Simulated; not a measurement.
# CH3BF2GeO: single point in a Gaussian basis

Wanted for CH3BF2GeO: a single point in a Gaussian basis.

All numbers are computed with the Python package of the program. Level of theory: PBE/def2-SVP.

## 1. The structure

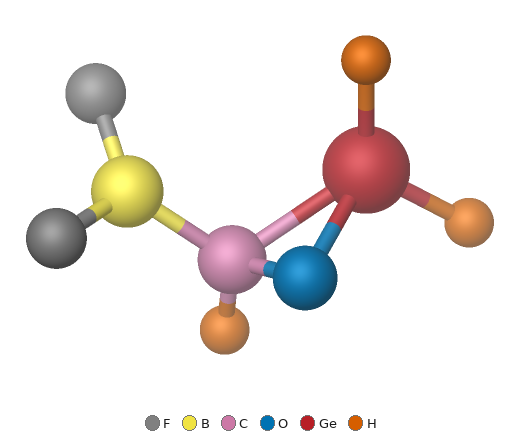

The starting structure, viewed from a chosen angle; fluorine grey, boron yellow, carbon pink, oxygen blue, germanium red, hydrogen orange.

No structure file is read: the coordinates are typed or built in the script.

## 2. The script

Input file ch3bf2geo.py:

```python
"""Single point of CH3BF2GeO in a Gaussian basis."""

import dft
from ase import Atoms

atoms = Atoms(["F", "B", "F", "C", "O", "Ge", "H", "H", "H"], positions=[
    (-0.732, 1.1454, 1.8741),
    (0.3393, 0.4005, 1.4076),
    (1.5718, 0.4866, 2.0933),
    (0.2261, -0.6461, 0.2403),
    (1.0219, -0.4414, -0.7897),
    (-0.6639, 0.0677, -1.3502),
    (0.0551, -1.7353, 0.4651),
    (-1.0579, -0.9306, -2.4582),
    (-0.6719, 1.6069, -1.4994),
])
mol = dft.Crystal.molecule_from_ase(atoms)

calculation = (
    mol.calculation()
    .basis(gaussian="def2-SVP")
    .functional("pbe")
)
done = calculation.run(threads=1)
r = done.report

for key in ("converged", "free_energy_ev", "reference_energy_ev", "n_frozen", "n_occupied", "n_virtual"):
    print(f"{key:22s} {r[key]}")
```

## 3. Launch

The run is started by

```
python ch3bf2geo.py
```

Log:

```text
converged              True
free_energy_ev         -65730.08733803863
reference_energy_ev    -65730.08733803863
n_frozen               0
n_occupied             [36, 36]
n_virtual              [81, 81]
```

Wall time 3.5 s (1 thread of Arm Neoverse V1, shared host); peak memory 0.22 GiB.

## 4. What the engine kept of the run

The report of the run holds:

```csv
item,value
SCF cycles in all,18
orbitals,117
total energy (eV),-65730.08734
```

## 5. The same input on the command line

Run from a file, the same calculation prints its log.

Input file input.yaml:

```yaml
crystal:
  periodic: [false, false, false]
  atoms:
    - { symbol: F, position_ang: [-0.732, 1.1454, 1.8741] }
    - { symbol: B, position_ang: [0.3393, 0.4005, 1.4076] }
    - { symbol: F, position_ang: [1.5718, 0.4866, 2.0933] }
    - { symbol: C, position_ang: [0.2261, -0.6461, 0.2403] }
    - { symbol: O, position_ang: [1.0219, -0.4414, -0.7897] }
    - { symbol: Ge, position_ang: [-0.6639, 0.0677, -1.3502] }
    - { symbol: H, position_ang: [0.0551, -1.7353, 0.4651] }
    - { symbol: H, position_ang: [-1.0579, -0.9306, -2.4582] }
    - { symbol: H, position_ang: [-0.6719, 1.6069, -1.4994] }
basis:
  gaussian: { orbitals: def2-SVP }
hamiltonian:
  xc: pbe
```

The run is started by

```
dft run input.yaml --threads 1 --pin off --max-ram 4096MiB --backend cpu --events-out ev --progress --plain --runs-dir out
```

Log:

```text
Warning: RAYON_NUM_THREADS=1 ignored (pool sized by the plan → 1); use --threads N
Engine: dft, aarch64-unknown-linux-gnu
Functional definition: PBE
  parameter kappa = 0.804
  parameter beta = 0.06672455060314922
  exchange = pbe_x(kappa = kappa, mu = beta*pi^2/3)
  correlation = pbe_c(beta = beta)
1276 factors; their error is unknown
mean field evaluation 1: about -65719.1604 eV, gradient 7.3e1 eV
mean field evaluation 2: about -65583.1209 eV, gradient 2.1e2 eV
mean field evaluation 4: about -65729.3753 eV, gradient 2.2e1 eV
mean field evaluation 8: about -65730.1602 eV, gradient 3.6e-1 eV
mean field evaluation 16: about -65730.0873 eV, gradient 2.6e-4 eV
mean field -65730.08730346 eV, -2415.5361549487 hartree, gradient 5.5e-5 eV, S^2 0.000000; 0 other end points of the search recorded, 0 dependent functions left out
reference -65730.08733804 eV, -2415.5361562195 hartree; 36, 36 occupied and 81, 81 virtual orbitals, 1276 factors
Total energy: -65730.08733804 eV, -2415.5361562195 hartree
```

Run time: 3 s. Hardware: 1 thread of Arm Neoverse V1, shared host; peak memory 0.14 GiB.

Script and command line differ by 0.000 meV in the energy.

## 6. What came out

| quantity | value |
| --- | --- |
| total energy | -65730.0873 eV |

**Reading.** The run converged in 18 cycles with 117 orbitals. The geometry is a force-field or estimated start, not a minimum of this method, and the basis set is short of its limit.
